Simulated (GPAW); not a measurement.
# ZnAg (Pm-3m): the Ag L₃ absorption edge

Aim: the near-edge shape at the Ag L₃ edge of ZnAg (Pm-3m), and what the core hole does to it.

Method: X-ray absorption from dipole matrix elements to empty bands, plane-wave PAW LDA, in GPAW 26.7.0.

## 1. The structure

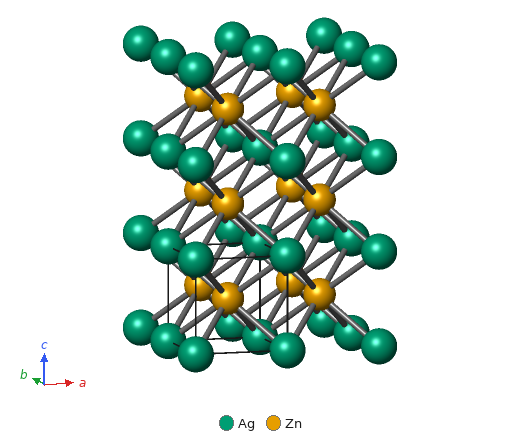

Start, viewed slightly off an axis; silver teal, zinc orange. 2×2×3 cells are drawn. Some periodic images of atoms are drawn too.

Coordinates:

```cif
data_structure
_symmetry_space_group_name_H-M 'P 1'
_symmetry_Int_Tables_number 1
_cell_length_a 3.1560
_cell_length_b 3.1560
_cell_length_c 3.1560
_cell_angle_alpha 90.000
_cell_angle_beta 90.000
_cell_angle_gamma 90.000
_cell_volume 31.43
loop_
_atom_site_label
_atom_site_type_symbol
_atom_site_fract_x
_atom_site_fract_y
_atom_site_fract_z
_atom_site_occupancy
Ag1 Ag 0.00000 0.00000 0.00000 1
Zn2 Zn 0.50000 0.50000 0.50000 1
```

## 2. The field without a hole

A plain self-consistent run shows whether there is a gap, which decides the set-up of the core-hole run.

The input, scf.py:

```python
import numpy as np
from ase import Atoms
from ase.parallel import parprint, paropen
from gpaw import GPAW, PW, FermiDirac, Mixer, MixerDif, setup_paths
from gpaw.test import gen
setup_paths.insert(0, '.')
gen('Ag', name='nch2p', xcname='LDA', corehole=(2, 1, 0), write_xml=True)
from gpaw.mpi import world
world.barrier()

atoms = Atoms('AgZn',
    cell=[[3.156, 0, 0],
     [0, 3.156, 0],
     [0, 0, 3.156]],
    scaled_positions=[[0, 0, 0],
     [0.5, 0.5, 0.5]],
    pbc=True)
atoms.calc = calc = GPAW(legacy_gpaw=True, mode=PW(430, force_complex_dtype=True), xc='LDA', setups={0: 'nch2p'},
    kpts={'size': (8, 8, 8), 'gamma': True}, occupations=FermiDirac(0.05),
    charge=0, mixer=Mixer(0.1, 5, 50), maxiter=150,
    convergence={'density': 0.0001, 'eigenstates': 1e-6}, txt='scf.txt')
energy = atoms.get_potential_energy() + calc.get_reference_energy()
ef = calc.get_fermi_level()
out = dict(energy=energy, fermi=ef, forces=atoms.get_forces().tolist())
parprint(f'all-electron energy {energy:.4f} eV, Fermi level {ef:.4f} eV')
ev = np.array([[calc.get_eigenvalues(k, s) for k in range(len(calc.get_ibz_k_points()))] for s in range(calc.get_number_of_spins())])
out['homo'], out['lumo'], out['counts'] = ev[ev < ef].max(), ev[ev > ef].min(), sorted(set((ev < ef).sum((0, 2)).tolist()))
out['filled'] = (ev[:, 0] < ef).sum(1).tolist()
import json
with paropen('out.json', 'w') as f:
    json.dump(out, f)
```

Command:

```
> OMP_NUM_THREADS=1 mpirun -n 4 gpaw python scf.py
```

Numbers of over 12 decimals in the logs are rounded to 6 here.

Log:

```text
Input parameters:
  convergence: {density: 0.0001,
                eigenstates: 1e-06}
  kpts: {gamma: True,
         size: (8, 8, 8)}
  maxiter: 150
  mixer: {backend: pulay,
          beta: 0.1,
          method: separate,
          nmaxold: 5,
          weight: 50}
  mode: {ecut: 430.0,
         force_complex_dtype: True,
         name: pw}
  occupations: {fixmagmom: False,
                name: fermi-dirac,
                width: 0.05}
  setups: {0: nch2p}

Initialize ...

[... PAW data sets ...]

Reference energy: -193252.433957  # eV

Spin-paired calculation

[... convergence settings ...]
Symmetries present (total): 48
  [... symmetry matrices ...]

512 k-points: 8 x 8 x 8 Monkhorst-Pack grid + [1/16,1/16,1/16]
35 k-points in the irreducible part of the Brillouin zone
       k-points in crystal coordinates                weights
   0:     0.00000000    0.00000000    0.00000000          1/512
   1:     0.12500000    0.00000000    0.00000000          6/512
   2:     0.12500000    0.12500000    0.00000000         12/512
   3:     0.12500000    0.12500000    0.12500000          8/512
   4:     0.25000000    0.00000000    0.00000000          6/512
   5:     0.25000000    0.12500000    0.00000000         24/512
   6:     0.25000000    0.12500000    0.12500000         24/512
   7:     0.25000000    0.25000000    0.00000000         12/512
   8:     0.25000000    0.25000000    0.12500000         24/512
   9:     0.25000000    0.25000000    0.25000000          8/512
          ...
  34:     0.50000000    0.50000000    0.50000000          1/512

Wave functions: Plane wave expansion
  Cutoff energy: 430.000 eV
  Number of coefficients (min, max): 619, 651
  Pulay-stress correction: 0.000000 eV/Ang^3 (de/decut=0.000000)
  Using FFTW library
  Wavefunction extrapolation:
    Improved wavefunction reuse through dual PAW basis

Occupation numbers: Fermi-Dirac:
  width: 0.0500  # eV

Eigensolver
   Davidson(niter=2)

Densities:
  Coarse grid: 16*16*16 grid
  Fine grid: 32*32*32 grid
  Total Charge: 0.000000

Density mixing:
  Method: separate
  Backend: pulay
  Linear mixing parameter: 0.1
  old densities: 5
  Width of damping distribution: 1.1
  Damping of long wavelength oscillations: 50

[... Hamiltonian set-up ...]
Number of atoms: 2
Number of atomic orbitals: 21
Number of bands in calculation: 21
Number of valence electrons: 29
Bands to converge: occupied

... initialized

Initializing position-dependent things.

Density initialized from atomic densities
Creating initial wave functions:
  21 bands from LCAO basis set

Positions:
   0 Ag     0.000000    0.000000    0.000000    ( 0.0000,  0.0000,  0.0000)
   1 Zn     1.578000    1.578000    1.578000    ( 0.0000,  0.0000,  0.0000)

Unit cell:
           periodic     x           y           z      points  spacing
  1. axis:    yes    3.156000    0.000000    0.000000    16     0.1973
  2. axis:    yes    0.000000    3.156000    0.000000    16     0.1973
  3. axis:    yes    0.000000    0.000000    3.156000    16     0.1973

  Lengths:   3.156000   3.156000   3.156000
  Angles:   90.000000  90.000000  90.000000

Effective grid spacing dv^(1/3) = 0.1973

iter:   1    -6.383496
iter:   2    -6.228374   -1.51  -1.47
iter:   3    -5.988586   -1.79  -1.52
iter:   4    -6.013210   -3.09  -1.93
iter:   5    -5.969740   -2.24  -1.95
iter:   6    -5.966687   -4.01  -2.54
iter:   7    -5.957821c  -2.80  -2.92
iter:   8    -5.955260c  -3.70  -3.09
iter:   9    -5.957481c  -3.80  -3.52
iter:  10    -5.955134c  -3.82  -3.37
iter:  11    -5.955137c  -5.44  -4.52c
iter:  12    -5.955138c  -6.90c -4.49c

Converged after 12 iterations.

Dipole moment: (-0.000000, -0.000000, -0.000000) |e|*Ang

Energy contributions relative to reference atoms: (reference = -193252.433957)

Kinetic:         -6.538126
Potential:       +6.465237
External:        +0.000000
XC:              -6.052842
Entropy (-ST):   -0.002305
Local:           +0.171745
SIC:             +0.000000
--------------------------
Free energy:     -5.956291
Extrapolated:    -5.955138

Showing only first 2 kpts
 Kpt  Band  Eigenvalues  Occupancy
  0    12      3.34392    2.00000
  0    13      3.34392    2.00000
  0    14     12.85520    0.00000
  0    15     12.85520    0.00000

  1    12      3.20986    2.00000
  1    13      3.32443    2.00000
  1    14     11.09772    0.00000
  1    15     13.28789    0.00000

Fermi level: 7.39848

No gap
No difference between direct/indirect transitions

Forces in eV/Ang:
  0 Ag    0.00000    0.00000    0.00000
  1 Zn    0.00000   -0.00000    0.00000
Scalar-relativistic atomic LDA calculation for Ag (Silver, Z=47)
Core hole in 2p state (2p occupation: 6.0)
750 radial gridpoints.
|------------------------------------------------|
|------------------------------------------------|
[... the atom generator's iteration count ...]

Energy contributions:
-------------------------
Kinetic:    +5510.000836
XC:          -144.101411
Potential: -10674.873107
-------------------------
Total:      -5308.973682

state      eigenvalue         ekin         rmax
-----------------------------------------------
1s^2.0 :  -928.776947  1179.357643        0.020
2s^2.0 :  -136.824728   242.894140        0.114
2p^6.0 :  -122.903624   232.029195        0.091
3s^2.0 :   -25.066491    67.390895        0.333
3p^6.0 :   -20.478896    62.614659        0.326
3d^10.0:   -13.189680    56.492786        0.273
4s^2.0 :    -3.490816    17.123243        0.822
4p^6.0 :    -2.156374    14.169811        0.875
4d^10.0:    -0.281652     7.720670        1.037
5s^1.0 :    -0.173029     1.452445        2.486
5p^0.0 :    -0.031010     0.511555        3.670
-----------------------------------------------
(units: Bohr and Hartree)

Generating PAW setup
Kinetic energy of the core from tauc = 5480.834994470322
Cutoffs:
rc(s)=2.430
rc(p)=2.510
rc(d)=2.230
rc(vbar)=2.460
rc(comp)=2.370
rc(nct)=2.510

Kinetic energy of the core states: 5346.322821
Charge: 0.0
Core electrons: 30.0
Valence electrons: 17.0
Pseudo-core charge: 0.069447
Shape function alpha=1.780
Pseudo-electron charge 6.189384
state    eigenvalue         norm
--------------------------------
5s(1) :    -0.173029     1.052842
*s    :     0.826971
4p(6) :    -2.156374     0.098157
5p(0) :    -0.031010     1.000632
4d(10):    -0.281652     0.447815
*d    :     0.718348
--------------------------------

Diagonalizing with gridspacing h=0.050

state   all-electron     PAW
-------------------------------
5s:      -0.173029    -0.173164
4p:      -2.156374    -2.156890
4d:      -0.281652    -0.282465
*f:                    0.070818
-------------------------------
all-electron energy -193258.3891 eV, Fermi level 7.3985 eV
```

The job ended after 5.5 s (4 MPI ranks of Intel Xeon Platinum 8488C (Sapphire Rapids), shared host; peak memory 0.17 GiB).

The mesh shows no gap, so the system is treated as a metal and the core electron is put at the Fermi level (neutral cell).

## 3. Spectrum without a core hole, Ag atom 1

Without a hole the spectrum is the empty density of states of the right symmetry on the absorber, weighted by matrix elements. It needs only the small cell and serves as the baseline. The data set with a hole of occupation 0 only carries the core orbital.

The absorber has 8 Zn at 2.73 Å and 6 Ag at 3.16 Å (cube and octahedron, as in bcc, site symmetry m-3m).

The input, xas.py:

```python
import numpy as np
from ase import Atoms
from ase.parallel import parprint, paropen
from gpaw import GPAW, PW, FermiDirac, Mixer, MixerDif, setup_paths
from gpaw.test import gen
setup_paths.insert(0, '.')
gen('Ag', name='nch2p', xcname='LDA', corehole=(2, 1, 0), write_xml=True)
from gpaw.mpi import world
world.barrier()

atoms = Atoms('AgZn',
    cell=[[3.156, 0, 0],
     [0, 3.156, 0],
     [0, 0, 3.156]],
    scaled_positions=[[0, 0, 0],
     [0.5, 0.5, 0.5]],
    pbc=True)
atoms.calc = calc = GPAW(legacy_gpaw=True, mode=PW(430, force_complex_dtype=True), xc='LDA', setups={0: 'nch2p'},
    kpts={'size': (11, 11, 11), 'gamma': True}, occupations=FermiDirac(0.1),
    charge=0, mixer=Mixer(0.1, 5, 50), maxiter=150,
    convergence={'density': 0.0001, 'eigenstates': 1e-6}, txt='scf.txt')
energy = atoms.get_potential_energy() + calc.get_reference_energy()
ef = calc.get_fermi_level()
out = dict(energy=energy, fermi=ef, forces=atoms.get_forces().tolist())
parprint(f'all-electron energy {energy:.4f} eV, Fermi level {ef:.4f} eV')
ev = np.array([[calc.get_eigenvalues(k, s) for k in range(len(calc.get_ibz_k_points()))] for s in range(calc.get_number_of_spins())])
out['homo'], out['lumo'], out['counts'] = ev[ev < ef].max(), ev[ev > ef].min(), sorted(set((ev < ef).sum((0, 2)).tolist()))
out['filled'] = (ev[:, 0] < ef).sum(1).tolist()

from ase.units import Ha
from gpaw.xas import dipole_matrix_elements
nb = int(calc.get_number_of_electrons() / 2) + 22
top = nb
nscf = calc.fixed_density(kpts={'size': (8, 8, 8), 'gamma': True},
    convergence={'eigenstates': 1.0}, txt='nscf.txt')
nscf.diagonalize_full_hamiltonian(nbands=nb)
cell = atoms.cell.array
ops = [cell.T @ U.T @ np.linalg.inv(cell.T) for U in nscf.wfs.kd.symmetry.op_scc]
E = np.arange(-25, 34, 0.1)
fwhm = np.interp(E, [4, 25], [2.4, 3.5])
Y, X, zero, highest = 0, 0, 1e9, 1e9
for spin in range(nscf.get_number_of_spins()):
    wfs = nscf.wfs
    mine = wfs.bd.get_slice()  # this rank's bands
    A = dipole_matrix_elements(wfs.setups[0])
    eps = np.zeros((wfs.kd.nibzkpts, nb))
    d = np.zeros((3, A.shape[1], wfs.kd.nibzkpts, nb), complex)
    for kpt in wfs.kpt_u:
        if kpt.s == spin and 0 in kpt.P_ani:
            eps[kpt.k, mine] = kpt.eps_n * Ha
            d[:, :, kpt.k, mine] = (kpt.weight * wfs.nspins / 2) ** 0.5 * np.inner(A, kpt.P_ani[0])
    world.sum(eps)
    world.sum(d)
    T = np.einsum('amkn,bmkn->abkn', d, d.conj()).real
    T = sum(np.einsum('ai,ijkn,bj->abkn', R, T, R) for R in ops) / len(ops)
    empty = eps > ef
    zero, highest = min(zero, eps[empty].min()), min(highest, eps[:, top - 1].min())
    lines = [(eps, T, empty)] if spin == 0 else lines + [(eps, T, empty)]
for eps, T, empty in lines:
    f = np.einsum('aakn->akn', T).reshape(3, -1)
    x = eps.ravel() - zero
    w = np.interp(x, E, fwhm) / 2.35482
    g = np.exp(-0.5 * ((E[:, None] - x) / w) ** 2) / (w * (2 * np.pi) ** 0.5)
    Y = Y + (f * empty.ravel()) @ g.T
    X = X + (f * ~empty.ravel()) @ g.T
out.update(E=E.round(2).tolist(), xas=Y.tolist(), xes=X.tolist(), zero=zero, valid=highest - zero, nk=len(eps), nb=nb)
for i in range(0, len(E), 10):
    parprint(f'{E[i]:7.2f}', *(f'{v:10.3e}' for v in Y[:, i]))
import json
with paropen('out.json', 'w') as f:
    json.dump(out, f)
```

Command:

```
> OMP_NUM_THREADS=1 mpirun -n 4 gpaw python xas.py
```

Log:

```text
Input parameters:
  convergence: {density: 0.0001,
                eigenstates: 1e-06}
  kpts: {gamma: True,
         size: (11, 11, 11)}
  maxiter: 150
  mixer: {backend: pulay,
          beta: 0.1,
          method: separate,
          nmaxold: 5,
          weight: 50}
  mode: {ecut: 430.0,
         force_complex_dtype: True,
         name: pw}
  occupations: {fixmagmom: False,
                name: fermi-dirac,
[...]
*d    :     0.718348
--------------------------------

Diagonalizing with gridspacing h=0.050

state   all-electron     PAW
-------------------------------
5s:      -0.173029    -0.173164
4p:      -2.156374    -2.156890
4d:      -0.281652    -0.282465
*f:                    0.070818
-------------------------------
all-electron energy -193258.3772 eV, Fermi level 7.5655 eV
[...]
32.00  3.846e-06  3.846e-06  3.846e-06
  33.00  3.563e-06  3.563e-06  3.563e-06
[key lines of the parts left out:]
Converged after 11 iterations.
Dipole moment: (-0.000000, -0.000000, -0.000000) |e|*Ang
Free energy:     -5.951094
Fermi level: 7.56549
```

The job ended after 11 s (4 MPI ranks; peak memory 0.23 GiB; 41 s of CPU time).

The Ag L₃ spectrum, Ag atom 1, no core hole (energy from the lowest empty level; intensity scaled to a mean of 1 over the first 20 eV):

```
E (eV)  intensity
  -2.0       0.04
  -0.5       0.40
   1.0       1.09
   2.5       1.25
   4.0       1.15
   5.5       1.15
   7.0       1.06
   8.5       0.88
  10.0       0.88
  11.5       0.86
  13.0       0.89
  14.5       0.79
  16.0       0.79
  17.5       1.04
  19.0       1.22
  20.5       1.22
  22.0       1.18
  23.5       1.12
  25.0       1.07
  26.5       1.03
  28.0       1.03
  29.5       1.07
  31.0       1.06
```

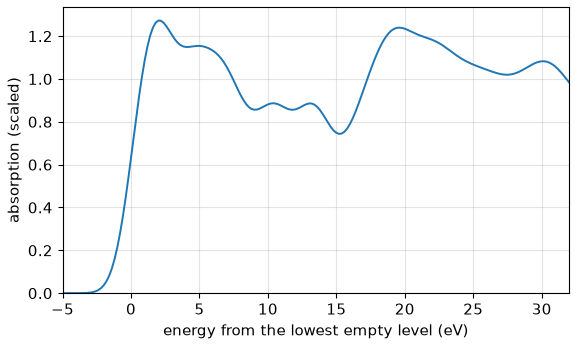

The Ag L₃ edge, Ag atom 1, no core hole: main maxima at 2.0, 10.4 and 19.6 eV.

Main maxima below 30 eV (height): 2.0 eV (1.27), 10.4 eV (0.89), 13.0 eV (0.89) and 19.6 eV (1.24). At an L edge the dipole rule selects empty d and s states; the absorber's d shell is nominally full, so the onset shows only d character mixed into the empty bands.

The same matrix elements for filled bands give the Ag L₃ emission of Ag atom 1 (ground-state approximation; energy from the lowest empty level, largest value 1):

```
E (eV)  emission
 -24.0      0.00
 -22.5      0.00
 -21.0      0.00
 -19.5      0.00
 -18.0      0.00
 -16.5      0.00
 -15.0      0.00
 -13.5      0.00
 -12.0      0.00
 -10.5      0.00
  -9.0      0.05
  -7.5      0.26
  -6.0      0.87
  -4.5      0.77
  -3.0      0.17
  -1.5      0.06
   0.0      0.02
   1.5      0.00
   3.0      0.00
```

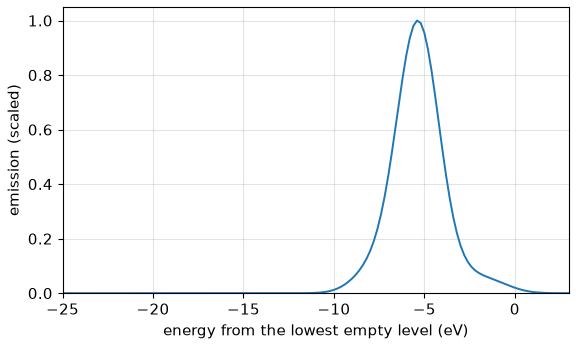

X-ray emission from the filled bands.

Emission maxima: -5.4 eV (1.00).

## 4. Supercell without a hole, the energy reference

The photon energy needs a difference of total energies, so the cell and mesh of the coming hole run are first run without a hole.

scf.py, as its differences from that of step 2:

```diff
@@ -10,11 +10,17 @@
 
-atoms = Atoms('AgZn',
-    cell=[[3.156, 0, 0],
-     [0, 3.156, 0],
-     [0, 0, 3.156]],
+atoms = Atoms('Ag4Zn4',
+    cell=[[3.156, 3.156, 3.156],
+     [-3.156, 3.156, -3.156],
+     [-3.156, -3.156, 3.156]],
     scaled_positions=[[0, 0, 0],
-     [0.5, 0.5, 0.5]],
+     [0, 0.5, 0.5],
+     [0.5, 0, 0.5],
+     [0.5, 0.5, 0],
+     [0.5, 0, 0],
+     [0.5, 0.5, 0.5],
+     [0, 0, 0.5],
+     [0, 0.5, 0]],
     pbc=True)
 atoms.calc = calc = GPAW(legacy_gpaw=True, mode=PW(430, force_complex_dtype=True), xc='LDA', setups={0: 'nch2p'},
-    kpts={'size': (8, 8, 8), 'gamma': True}, occupations=FermiDirac(0.05),
+    kpts={'size': (6, 6, 6), 'gamma': True}, occupations=FermiDirac(0.1),
     charge=0, mixer=Mixer(0.1, 5, 50), maxiter=150,
```

Command:

```
> OMP_NUM_THREADS=1 mpirun -n 4 gpaw python scf.py
```

Log:

```text
Input parameters:
  convergence: {density: 0.0001,
                eigenstates: 1e-06}
  kpts: {gamma: True,
         size: (6, 6, 6)}
  maxiter: 150
  mixer: {backend: pulay,
          beta: 0.1,
          method: separate,
          nmaxold: 5,
          weight: 50}
  mode: {ecut: 430.0,
         force_complex_dtype: True,
         name: pw}
  occupations: {fixmagmom: False,
                name: fermi-dirac,
[...]
*s    :     0.826971
4p(6) :    -2.156374     0.098157
5p(0) :    -0.031010     1.000632
4d(10):    -0.281652     0.447815
*d    :     0.718348
--------------------------------

Diagonalizing with gridspacing h=0.050

state   all-electron     PAW
-------------------------------
5s:      -0.173029    -0.173164
4p:      -2.156374    -2.156890
4d:      -0.281652    -0.282465
*f:                    0.070818
-------------------------------
all-electron energy -773033.4265 eV, Fermi level 7.5965 eV
[key lines of the parts left out:]
Converged after 13 iterations.
Dipole moment: (0.000000, -0.000000, -0.000000) |e|*Ang
Free energy:    -23.733799
Fermi level: 7.59652
```

It took 20 s on 4 MPI ranks; peak memory 0.25 GiB.

Reference energy: -773033.426 eV with the cores included.

(Part 1 of 2 ends here.)

[Banner, clock and machine lines of the logs are left out without a mark of their own.]

[Logs are printed without paths, hosts, clocks, repeated set-up lines and the standing remarks that a program may print on its own settings, such as how far it seeks lower states.]

[Hosts, paths, dates, database ids (printed as entryN), source tags and the programs' standing remarks are cut or masked in the printed files.]

[Lists of maxima count a maximum above −3 eV only where it reaches 4 % of the highest in the window and stands out from its surroundings by 2 % of it (1.5 % where it reaches 55 %); shoulders and weaker maxima are passed over, and of the rest the first, up to two pre-edge ones and the few strongest are named.]
